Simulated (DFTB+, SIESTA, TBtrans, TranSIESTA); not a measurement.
# Transport through 1,2-ethanedithiolate between two C chains, part 2 of 4

Which level of theory is enough for the transmission of 1,2-ethanedithiolate between two C chains? The current runs along the third cell vector; the first and last atoms are layers of the leads.

SIESTA 5.4.2, TranSIESTA 5.4.2, TBtrans 5.4.2, DFTB+ 25.1 with libNEGF and DFTB+ 25.1; PBE, numerical atomic orbitals (DZP), PseudoDojo norm-conserving files converted to PSML; other levels are named step by step (the session's first sound run).

So far. Step 2 (Bulk run of the lead): SIESTA lists orbital radii in bohr. The longest on the lead's atoms, 5.44 bohr, is 2.88 Å, so two such orbitals overlap up to 5.75 Å; the nearest atoms of layers two apart are 8.96 Å apart. The projectors of the pseudopotentials let the Hamiltonian reach a little farther than the overlap.

## Step 3: The junction at zero bias, case PBE, DZP

This step: PBE, numerical atomic orbitals (DZP), PseudoDojo norm-conserving files converted to PSML; open system by non-equilibrium Green functions (TranSIESTA 5.4.2).

The scattering region is made self-consistent with the leads attached; the density comes from a contour in the complex plane, and the charge is free to flow in or out.

DEV.fdf

```
SystemLabel DEV
NumberOfAtoms 24
NumberOfSpecies 3
%block ChemicalSpeciesLabel
  1 6 C
  2 16 S
  3 1 H
%endblock ChemicalSpeciesLabel
LatticeConstant 1.0 Ang
%block LatticeVectors
  9.386265 0.000000 0.000000
  0.000000 9.000000 0.000000
  0.000000 0.000000 26.161873
%endblock LatticeVectors
AtomicCoordinatesFormat Ang
%block AtomicCoordinatesAndAtomicSpecies
  4.693132 4.500000 0.640000 1
  4.693132 4.500000 1.920000 1
  4.693132 4.500000 3.200000 1
  4.693132 4.500000 4.480000 1
  4.693132 4.500000 5.760000 1
  4.693132 4.500000 7.040000 1
  4.693132 4.500000 8.320000 1
  4.693132 4.500000 9.600000 1
  5.333910 5.176801 11.081163 2
  5.691172 3.402972 12.652017 3
  5.376667 4.447527 12.747959 1
  3.250000 4.016978 12.834705 3
  6.136265 4.983032 13.327167 3
  4.009599 4.552480 13.413914 1
  3.695095 5.597035 13.509857 3
  4.052355 3.823202 15.080708 2
  4.693132 4.500000 16.561873 1
  4.693132 4.500000 17.841873 1
  4.693132 4.500000 19.121873 1
  4.693132 4.500000 20.401873 1
  4.693132 4.500000 21.681873 1
  4.693132 4.500000 22.961873 1
  4.693132 4.500000 24.241873 1
  4.693132 4.500000 25.521873 1
%endblock AtomicCoordinatesAndAtomicSpecies
XC.Functional GGA
XC.Authors PBE
PAO.BasisSize DZP
PAO.EnergyShift 0.01 Ry
PAO.SplitNorm 0.15
Mesh.Cutoff 250 Ry
ElectronicTemperature 300 K
Spin non-polarized
MaxSCFIterations 200
SCF.MustConverge true
SCF.DM.Tolerance 0.002
SCF.H.Tolerance 0.03 eV
TS.SCF.DM.Tolerance 0.0001
TS.SCF.H.Tolerance 2.205e-04 Ry
SCF.Mixer.Method Pulay
SCF.Mixer.Weight 0.1
SCF.Mixer.History 10
WriteMullikenPop 1
%block kgrid.MonkhorstPack
  1 0 0 0.0
  0 1 0 0.0
  0 0 6 0.0
%endblock kgrid.MonkhorstPack
%block TS.Elecs
  Left
  Right
%endblock TS.Elecs
%block TS.Elec.Left
  HS ELEC.TSHS
  chemical-potential Left
  semi-inf-direction -A3
  electrode-position 1
  bulk true
  Eta 0.0001 eV
  Out-of-core true
  tbt.Out-of-core false
%endblock TS.Elec.Left
%block TS.Elec.Right
  HS ELEC.TSHS
  chemical-potential Right
  semi-inf-direction +A3
  electrode-position end -1
  bulk true
  Eta 0.0001 eV
  Out-of-core true
  tbt.Out-of-core false
%endblock TS.Elec.Right
%block TS.ChemPots
  Left
  Right
%endblock TS.ChemPots
%block TS.ChemPot.Left
  mu V/2
  contour.eq
    begin
      C-Left
      T-Left
    end
%endblock TS.ChemPot.Left
%block TS.Contour.C-Left
  part circle
  from -40.0 eV + V/2 to -10 kT + V/2
  points 25
  method g-legendre
%endblock TS.Contour.C-Left
%block TS.Contour.T-Left
  part tail
  from prev to inf
  points 10
  method g-fermi
%endblock TS.Contour.T-Left
%block TS.ChemPot.Right
  mu -V/2
  contour.eq
    begin
      C-Right
      T-Right
    end
%endblock TS.ChemPot.Right
%block TS.Contour.C-Right
  part circle
  from -40.0 eV - V/2 to -10 kT - V/2
  points 25
  method g-legendre
%endblock TS.Contour.C-Right
%block TS.Contour.T-Right
  part tail
  from prev to inf
  points 10
  method g-fermi
%endblock TS.Contour.T-Right
TS.Elecs.Neglect.Principal true
TS.Contours.Eq.Pole 2.5 eV
%block TS.Contours.nEq
  neq
%endblock TS.Contours.nEq
%block TS.Contour.nEq.neq
  part line
  from -|V|/2 - 5 kT to |V|/2 + 5 kT
  delta 0.02 eV
  method mid-rule
%endblock TS.Contour.nEq.neq
Diag.ParallelOverK true
SaveElectrostaticPotential true
DM.UseSaveDM true
SolutionMethod transiesta
TS.Voltage 0 eV
TS.SCF.dQ.Converge false
TS.Contours.nEq.Eta 0.005 eV
```

On the command line:

```sh
$ OMP_NUM_THREADS=1 siesta DEV.fdf > dzp.scf0.out
```

What it wrote:

```text
[set-up: chosen lines alone; mixer, timer, moment and ruler lines and repeats of a warning are left out throughout]
                           *  WELCOME TO SIESTA  *
reinit: Reading from file DEV.fdf
reinit: System Label: DEV
# WARNING: This information might be incomplete!
siesta: System type = chain
initatomlists: Number of atoms, orbitals, and projectors:     24   280   200
redata: Spin configuration                          = none
redata: Mesh Cutoff                                 =   250.0000 Ry
redata: Max. number of SCF Iter                     =      200
Total number of electrons:    88.000000
siesta: k-grid: Number of k-points = 4
ts: Voltage                                         =    0.0000 Volts
ts: Electronic temperature                          =  300.000000 K
ts: Solution method                                 =    BTD
ts:           >> Electrodes <<
ts: >> Left
ts:   Semi-infinite direction for electrode         = negative wrt. E3
ts:   Chemical shift                                =    0.000000 eV
ts:   Electronic temperature                        =  300.000000 K
ts:   Bulk H, S in electrode region                 =    T
ts: >> Right
ts:   Semi-infinite direction for electrode         = positive wrt. E3
ts:   Chemical shift                                =    0.000000 eV
ts:   Electronic temperature                        =  300.000000 K
ts:   Bulk H, S in electrode region                 =    T
ts:            >> Residual contour <<
ts:    Number of poles                              =   16
ts:          >> Equilibrium contour <<
 Left principal cell is perfect!
 Right principal cell is perfect!
Attempting to read DM, EDM from TSDE file... Failed...
Attempting to read DM from file... Failed...
transiesta: Initialization run using siesta
InitMesh: MESH = 90 x 90 x 250 = 2025000
InitMesh: Mesh cutoff (required, used) =   250.000   252.374 Ry
[...]
iscf     Eharris(eV)        E_KS(eV)     FreeEng(eV)     dDmax    Ef(eV) dHmax(eV)
   scf:    1    -3557.881014    -3568.426856    -3568.431350  1.931670 -5.667458 17.802227
   scf:    2    -3586.137178    -3582.787284    -3582.787290  0.285696 -5.988138  6.632712
   scf:    3    -3584.917740    -3583.947729    -3583.947733  0.019532 -5.778691  4.355658
   scf:    4    -3586.136157    -3585.295717    -3585.295719  0.052995 -5.300796  1.781048
   scf:    5    -3585.651994    -3585.584084    -3585.584088  0.058984 -4.824894  1.404692
   scf:    6    -3585.673021    -3585.664447    -3585.664453  0.024438 -4.749433  0.475036
   scf:    7    -3585.686496    -3585.680833    -3585.680839  0.005274 -4.732571  0.093980
   scf:    8    -3585.683522    -3585.682927    -3585.682934  0.002549 -4.728573  0.104541
   scf:    9    -3585.682620    -3585.683350    -3585.683357  0.001460 -4.728738  0.080946
   scf:   10    -3585.684119    -3585.683823    -3585.683830  0.001705 -4.736813  0.035398
   scf:   11    -3585.683882    -3585.683904    -3585.683912  0.000842 -4.740559  0.017654
SCF Convergence by DM+H criterion
max |DM_out - DM_in|         :     0.0008416203
max |H_out - H_in|      (eV) :     0.0176535573
SCF cycle converged after 11 iterations
[...]
*  WELCOME TO TRANSIESTA  *
[...]
transiesta: Charge distribution, target =     88.00000
Total charge                  [Q]  :     88.00000
Device                        [D]  :     38.24056
Left                          [E1] :    22.49823
Left                 / device [C1] :     1.58671
Right                         [E2] :    22.49823
Right                / device [C2] :     1.58671
Other                         [O]  :      1.58956
Excess charge                [dQ]  :  9.94760E-14
ts-q:         D        E1        C1        E2        C2         dQ
ts-q:    38.768    22.498     1.530    22.498     1.530  0.413E+00
[...]
iscf     Eharris(eV)        E_KS(eV)     FreeEng(eV)     dDmax    Ef(eV) dHmax(eV)
ts-scf:    1    -4828.183301    -4822.805992    -4822.805992  0.294799 -4.740559  3.015476
ts-q:    37.914    22.498     1.217    22.498     1.217 -0.107E+01
ts-scf:    2    -4763.280683    -4796.518662    -4796.518662  0.542810 -4.740559  7.083957
ts-q:    38.409    22.498     1.574    22.498     1.574  0.143E+00
ts-scf:    3    -4839.664164    -4819.602665    -4819.602665  0.530344 -4.740559  1.021050
ts-q:    38.254    22.498     1.569    22.498     1.569 -0.221E-01
ts-scf:    4    -4814.112382    -4816.931381    -4816.931381  0.082222 -4.740559  0.235768
ts-q:    38.274    22.498     1.572    22.498     1.572  0.395E-02
ts-scf:    5    -4817.500146    -4817.211745    -4817.211745  0.008006 -4.740559  0.080862
ts-q:    38.250    22.498     1.574    22.498     1.577 -0.127E-01
ts-scf:    6    -4816.676982    -4816.948487    -4816.948487  0.019125 -4.740559  0.251541
ts-q:    38.247    22.498     1.578    22.498     1.578 -0.106E-01
ts-scf:    7    -4816.985055    -4816.966600    -4816.966600  0.008850 -4.740559  0.187379
ts-q:    38.292    22.498     1.578    22.498     1.578  0.337E-01
ts-scf:    8    -4818.262805    -4817.610711    -4817.610711  0.023516 -4.740559  0.157505
ts-q:    38.274    22.498     1.574    22.498     1.574  0.813E-02
ts-scf:    9    -4816.770212    -4817.195707    -4817.195707  0.008121 -4.740559  0.029413
ts-q:    38.283    22.498     1.581    22.498     1.580  0.305E-01
ts-scf:   10    -4818.015233    -4817.602402    -4817.602402  0.008824 -4.740559  0.132848
ts-q:    38.272    22.498     1.578    22.498     1.578  0.138E-01
ts-scf:   11    -4817.045381    -4817.327123    -4817.327123  0.005452 -4.740559  0.018663
ts-q:    38.270    22.498     1.576    22.498     1.576  0.787E-02
ts-scf:   12    -4817.107839    -4817.218560    -4817.218560  0.002534 -4.740559  0.022659
ts-q:    38.271    22.498     1.577    22.498     1.577  0.988E-02
ts-scf:   13    -4817.293026    -4817.255447    -4817.255447  0.000852 -4.740559  0.008990
ts-q:    38.272    22.498     1.577    22.498     1.577  0.111E-01
ts-scf:   14    -4817.292769    -4817.273898    -4817.273898  0.000503 -4.740559  0.000571
ts-q:    38.272    22.498     1.577    22.498     1.577  0.112E-01
ts-scf:   15    -4817.276717    -4817.275293    -4817.275293  0.000029 -4.740559  0.000070
SCF Convergence by DM+H criterion
max |DM_out - DM_in|         :     0.0000294649
max |H_out - H_in|      (eV) :     0.0000696961
     Q(TS) - Q(dev)          :     0.0111843040
SCF cycle converged after 15 iterations
[...]
siesta: E_KS(eV) =            -3586.1860
[...]
Max    3.381266    constrained
[...]
Max    3.381266    constrained
[...]
transiesta: Charge distribution, target =     88.00000
Total charge                  [Q]  :     88.01118
Device                        [D]  :     38.27170
Left                          [E1] :    22.49823
Left                 / device [C1] :     1.57673
Right                         [E2] :    22.49823
Right                / device [C2] :     1.57673
Other                         [O]  :      1.58956
Excess charge                [dQ]  :  1.11843E-02
[...]
siesta: Final energy (eV):
siesta:  Band Struct. =   -1142.983631
siesta:       Kinetic =    2241.177434
siesta:       Hartree =    4638.498127
siesta:         Edftu =       0.000000
siesta:       Eso     =       0.000000
siesta:    Ext. field =       0.000000
siesta:         Exch. =   -1136.723400
siesta:         Corr. =    -104.254331
siesta:     Bulk bias =       0.000000
siesta:   Exch.-corr. =   -1240.977731
siesta:  Ion-electron =  -11325.777053
siesta:       Ion-ion =    2100.893177
siesta:       Ekinion =       0.000000
siesta: D3 dispersion =       0.000000
siesta:         Total =   -3586.186045
ts:         E-dN  =       0.000000
ts:     Band Stru =    -545.424402
ts:       Kinetic =     948.308532
ts:      Ion-elec =  -11263.997399
ts:         Total =   -4817.275293
siesta:         Fermi =      -4.740559
siesta: Atomic forces (eV/Ang):
siesta:      1   -0.000211   -0.000016    2.062978
siesta:      2   -0.001895   -0.001113   -2.132166
siesta:      3    0.002769    0.002109    2.260300
siesta:      4    0.011440    0.002177   -2.446853
siesta:      5   -0.015744   -0.015074    2.463669
siesta:      6   -0.146451   -0.071605   -2.536619
siesta:      7    0.033875    0.129646    3.381259
siesta:      8    0.816291   -0.200935    2.675290
siesta:      9    0.286465    1.819409   -2.627313
siesta:     10    0.238191   -0.750419    0.216475
siesta:     11   -1.579020   -1.517433   -0.648462
siesta:     12   -0.611822   -0.644019    0.116139
siesta:     13    0.611819    0.644011   -0.116147
siesta:     14    1.579022    1.517429    0.648462
siesta:     15   -0.238190    0.750427   -0.216467
siesta:     16   -0.286463   -1.819408    2.627315
siesta:     17   -0.816292    0.200938   -2.675289
siesta:     18   -0.033876   -0.129645   -3.381266
siesta:     19    0.146453    0.071604    2.536607
siesta:     20    0.015744    0.015074   -2.463674
siesta:     21   -0.011440   -0.002176    2.446848
siesta:     22   -0.002769   -0.002109   -2.260294
siesta:     23    0.001895    0.001113    2.132174
siesta:     24    0.000211    0.000016   -2.062968
siesta: ----------------------------------------
siesta:    Tot    0.000002    0.000001   -0.000000
[...]
WARNING: BASIS_ENTHALPY and BASIS_HARRIS_ENTHALPY files are deprecated. They will be removed in future releases.
[...]
Mulliken Atomic Populations:
Atom #   charge [q] valence [e]  Species
     1    -0.004069    4.004069  C
     2    -0.005039    4.005039  C
     3    -0.007963    4.007963  C
     4    -0.009836    4.009836  C
     5    -0.021464    4.021464  C
     6    -0.033007    4.033007  C
     7    -0.023170    4.023170  C
     8    -0.074672    4.074672  C
     9     0.091580    5.908420  S
    10    -0.165964    1.165964  H
    11     0.401886    3.598114  C
    12    -0.153875    1.153875  H
    13    -0.153875    1.153875  H
    14     0.401886    3.598114  C
    15    -0.165964    1.165964  H
    16     0.091580    5.908420  S
    17    -0.074671    4.074671  C
    18    -0.023169    4.023169  C
    19    -0.033008    4.033008  C
    20    -0.021464    4.021464  C
    21    -0.009836    4.009836  C
    22    -0.007963    4.007963  C
    23    -0.005040    4.005040  C
    24    -0.004068    4.004068  C
--------------------
 Total    -0.011184
[...]
dhscf: Vacuum level (max, mean) =   -0.071574   -0.389687 eV
[...]
InitMesh               1       0.050       0.050     0.05
[...]
Job completed
Job completed
```

Wall time 1.7 min (1 MPI rank of Intel Xeon Platinum 8259CL at 2.50GHz (Skylake/Cascade Lake), shared host); peak memory 0.47 GiB.

This step gave:

- orbitals: 280
- excess charge of the open region: 0.0112 e

The open region is not held to a fixed charge; it ends 0.011 electron over neutrality, which is small. The largest force on an atom between the electrode layers and over 3 Å from them is 3.2 eV/Å, so this geometry lies far from its minimum at this level.

## Step 4: Transmission at zero bias, case PBE, DZP

This step: PBE, numerical atomic orbitals (DZP), PseudoDojo norm-conserving files converted to PSML; open system by non-equilibrium Green functions (TBtrans 5.4.2).

With the Hamiltonian fixed, the transmission follows on an energy grid along the real axis; no further self-consistency is needed.

TBT.fdf

```
TS.Voltage 0 eV
%block TBT.k
  1 0 0 0.0
  0 1 0 0.0
  0 0 1 0.0
%endblock TBT.k
%block TBT.Contour.line
  from -2.0125 eV to 2.0125 eV
  delta 0.025 eV
  method mid-rule
%endblock TBT.Contour.line
TBT.T.Bulk true
TBT.DOS.Gf true
TBT.T.Eig 3
TBT.Elecs.Eta 0.0001 eV
TBT.DOS.A true
TBT.Current.Orb true
%include DEV.fdf
```

On the command line:

```sh
$ OMP_NUM_THREADS=1 tbtrans TBT.fdf > dzp.tbt0.out
```

What it wrote:

```text
[set-up: chosen lines alone; mixer, timer, moment and ruler lines and repeats of a warning are left out throughout]
                           *  WELCOME TO TBtrans  *
reinit: Reading from file TBT.fdf
reinit: System Label: DEV
tbt: Number of transport k-points = 1
tbt: Electronic temperature (reference)             =  300.0000 K
tbt: No applied bias
tbt:           >> Electrodes <<
tbt: >> Left
tbt:   Chemical shift                               =    0.000000 eV
tbt:   Electronic temperature                       =  300.000000 K
tbt:   Electrode self-energy imaginary Eta          =  0.1000E-03 eV
tbt: >> Right
tbt:   Chemical shift                               =    0.000000 eV
tbt:   Electronic temperature                       =  300.000000 K
tbt:   Electrode self-energy imaginary Eta          =  0.1000E-03 eV
ts:              >> TBtrans contour <<
 Left principal cell is perfect!
 Right principal cell is perfect!
Region (12): [A]-device
  [ 7 -- 18 ]
  [ 1 -- 6 ]
  [ 7 -- 11 ]
  [ 19 -- 24 ]
  [ 14 -- 18 ]
Region (3): [TRI] device region
tbt: [memory] sum of electrode and sparse: 1.520 MB
tbt: Estimated file size of DEV.TBT.nc: 7.822 MB
[...]
Currents (ensure entire Fermi function window):
Left -> Right, V [V] / I [A]:  0.00000     V /  0.00000     A
Left -> Right, V [V] / P [W]:  0.00000     V /  0.00000     W
```

The job ended after 13 s (1 MPI rank; peak memory 0.18 GiB).

This step gave:

```
transmission at the Fermi level : 0.06868
open channels of the lead       : 2.000
conductance                     : 0.06873 G₀
thermopower                     : 5.809 μV/K
```

One spin. Table of transmission by energy, zero at the Fermi level:

```
energy (eV)  transmission
     -2.000         0.321
     -1.500         0.229
     -1.000         0.154
     -0.500         0.103
      0.000        0.0687
      0.500        0.0465
      1.000        0.0318
      1.500        0.0235
      2.000        0.0570
```

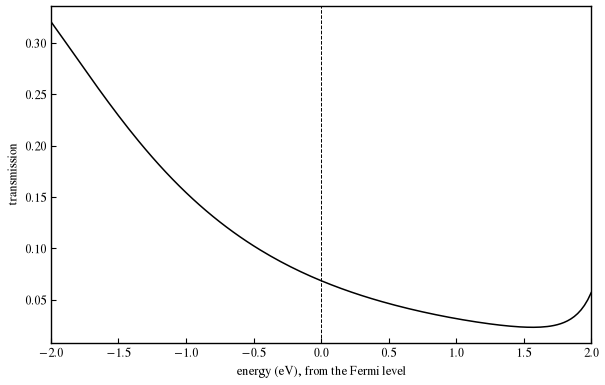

Transmission, plotted against energy.

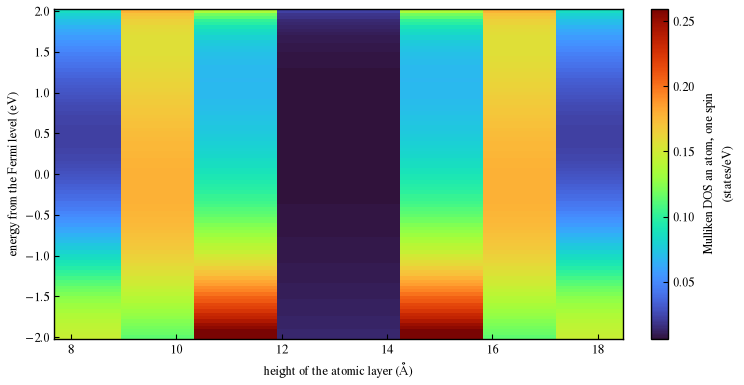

Mulliken DOS an atom, one spin over height of the atomic layer and energy from the Fermi level.

One spin. The open channels of the lead stays at 2.00 for energy from -2 to 2 eV.

One spin; device region. Density of states, device against energy, zero at the Fermi level; read off at these points:

```
energy (eV)  density of states, device (states/eV)
      -2.00                                   1.14
      -1.75                                   1.07
      -1.50                                  0.999
      -1.25                                  0.923
      -1.00                                  0.850
      -0.75                                  0.783
      -0.50                                  0.724
      -0.25                                  0.674
       0.00                                  0.633
       0.25                                  0.602
       0.50                                  0.579
       0.75                                  0.566
       1.00                                  0.562
       1.25                                  0.571
       1.50                                  0.601
       1.75                                  0.678
       2.00                                  0.930
```

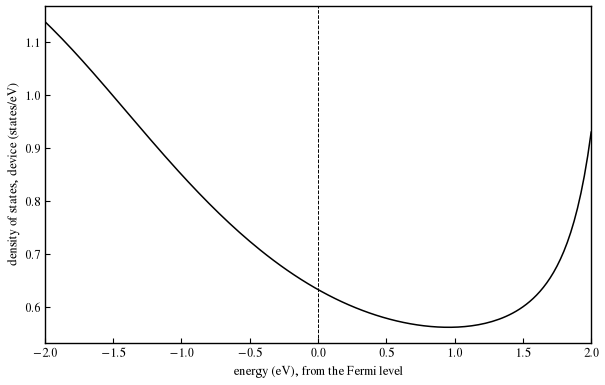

Density of states, device, plotted against energy.

Table of eigenchannel transmission by energy, zero at the Fermi level:

```
energy (eV)  channel 1  channel 2
     -2.000      0.303     0.0174
     -1.500      0.214     0.0150
     -1.000      0.142     0.0126
     -0.500     0.0918     0.0108
      0.000     0.0589    0.00980
      0.500     0.0369    0.00959
      1.000     0.0213     0.0105
      1.500     0.0146    0.00888
      2.000     0.0565     4.2e-4
```

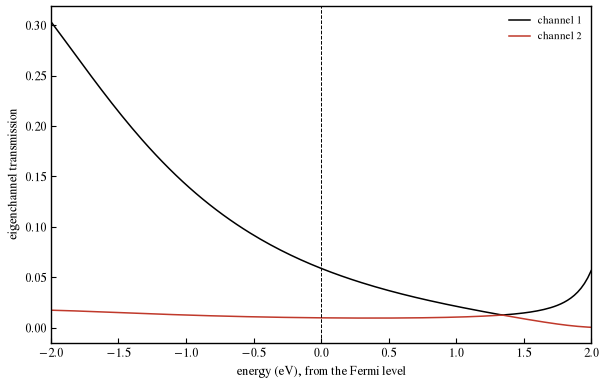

Eigenchannel transmission, plotted against energy.

The conductance is 0.0687 G0. The largest eigenchannels at the Fermi level pass 0.059 and 0.0098. The thermopower is positive, since T(E) falls through the Fermi level. By hand: With G0 = 2e²/h = 77.48 µS, G = 0.0687 × 77.48 µS = 5.33 µS, a resistance of 188 kΩ. Mott's formula S = −(π²k²T/3e) d ln T/dE has the factor 7.33 µV/K × eV at 300 K; T(−0.05 eV) = 0.07146 and T(+0.05 eV) = 0.06602 give a slope of -0.792 per eV and S ≈ 5.81 µV/K, against 5.81 from the full integral. The shot noise follows from the channels: F = ΣT(1 − T)/ΣT = 0.0651 / 0.0687 = 0.95.

[end of part 2 of 4]

[Logs are printed without paths, hosts, clocks, repeated set-up lines and the standing remarks that a program may print on its own settings, such as how far it seeks lower states.]

[Hosts, paths, dates, database ids (printed as entryN), source tags and the programs' standing remarks are cut or masked in the printed files.]

[The hand estimate by Mott's formula is printed only where it lies within 25 % of the full integral.]
